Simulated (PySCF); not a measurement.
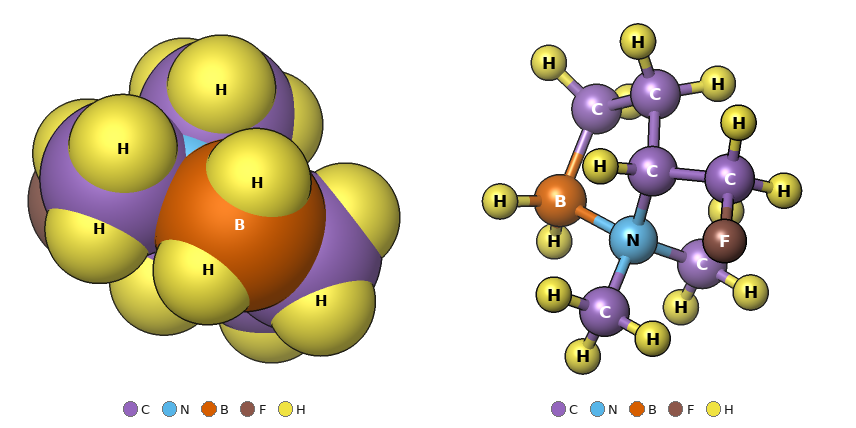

Both panels show the same species.

The geometry was computed by an optimisation with GFN2-xTB. No frequency run is at hand to confirm it as a minimum.

Count the atoms of each element.

Answer. C₆H₁₅BFN, 24 atoms: 6 carbon, 15 hydrogen, 1 boron, 1 fluorine and 1 nitrogen.

Which point group does it belong to?

Answer. C1.

Describe its rings.

Answer. Independent rings (smallest set): 1 of 5 members.

Write the SMILES.

Answer. C[N+]1(C)[BH2-]CC[C@@H]1CF

How many bonds of each kind are drawn?

Answer. 13 C–H, 3 C–N, 3 C–C, 2 B–H, 1 B–N, 1 C–B, 1 C–F.

The parts below concern this one geometry. Atoms keep their numbers from picture to picture.

### Electronic properties

No frequency run is at hand to confirm it as a minimum. Level of theory: PBE0/pcSseg-1, gas phase (PySCF 2.14.0).

Computed properties:

- dipole moment: 3.46 D
- HOMO energy (Kohn–Sham orbital): −7.42 eV
- LUMO energy (Kohn–Sham orbital): 1.06 eV
- HOMO–LUMO gap: 8.48 eV

### Ring current

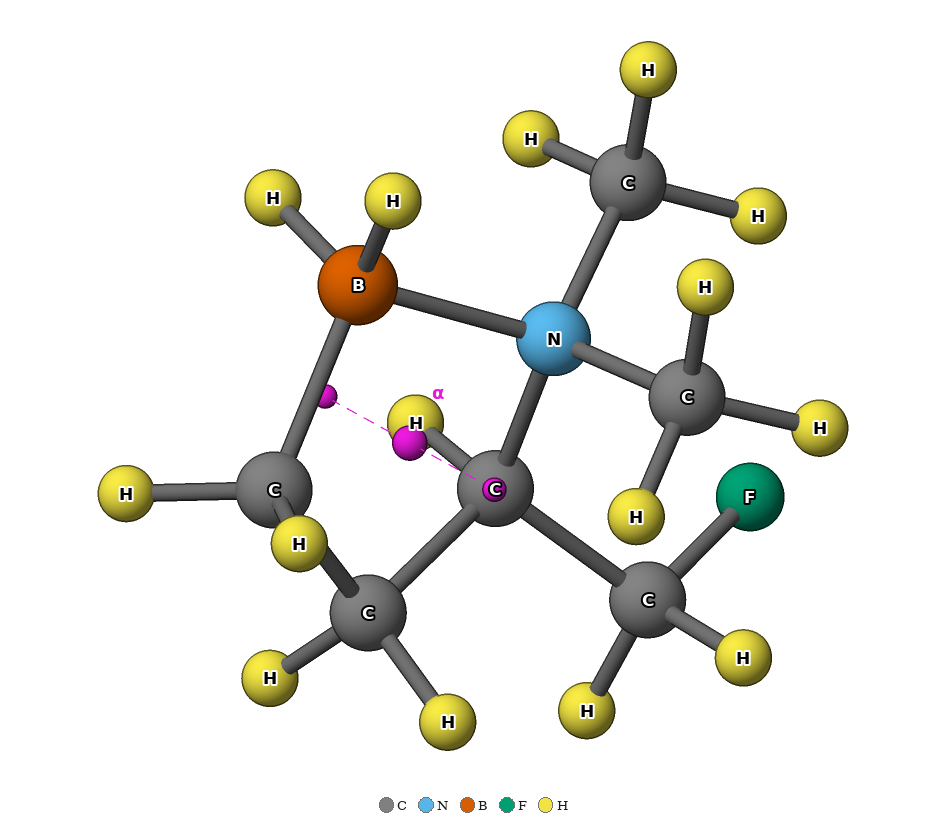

The small points mark where nucleus-independent chemical shifts (NICS) were computed: at the centre of each lettered ring and 1 Å above and below it. No frequency run is at hand to confirm it as a minimum. Method: GIAO PBE0/pcSseg-1 NMR shielding, non-relativistic, gas phase (PySCF 2.14.0).

Give NICS(0), NICS(1) and the out-of-plane component NICS(1)zz for each ring (means of the two sides).

```csv
ring,members,NICS(0),NICS(1),NICS(1)zz
α,C3BN,−5.9,−3.6,−3.7
```

Values in ppm.

What do the values say about the ring currents?

Answer. Ring α: weak, as in a non-aromatic ring. NICS is one index among several.

### Quadrupole coupling

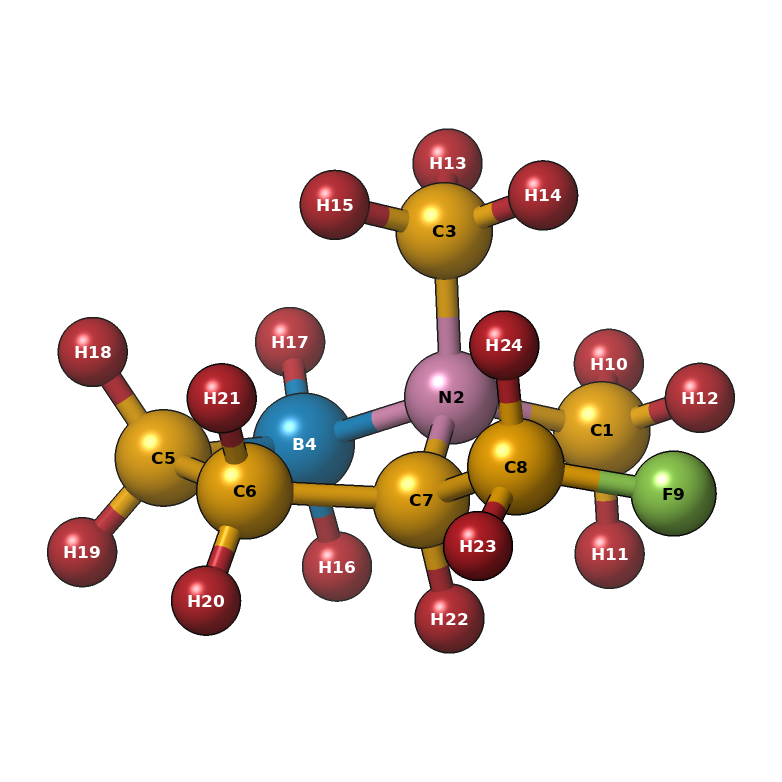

No frequency run is at hand to confirm it as a minimum. Electric field gradients from the ground-state density, PBE0/pcSseg-1 (PySCF 2.14.0), non-relativistic apart from any core potentials.

Give the largest field-gradient component, the quadrupole coupling constant and the asymmetry for 14N at N2 (Q = 20.44 mb), 11B at B4 (Q = 40.59 mb), 2H at H10 (Q = 2.86 mb), 2H at H11 (Q = 2.86 mb), 2H at H12 (Q = 2.86 mb), 2H at H13 (Q = 2.86 mb).

```
atom  V_zz (a.u.)  e²qQ/h (MHz)     η
  N2       −0.629         −3.02  0.06
  B4        0.267          2.55  0.10
 H10        0.305         0.205  0.07
 H11        0.306         0.206  0.08
 H12        0.296         0.199  0.09
 H13        0.305         0.205  0.07
```

The geometry is semi-empirical. Around B such bond lengths and angles can be off by a tenth of an ångström or more and by several degrees, and values that hang on the shape move with them.

Time and hardware: the PBE0/pcSseg-1 NMR shielding run behind this (24 atoms in its input) took 1.7 min of wall time on one thread (processor not recorded).
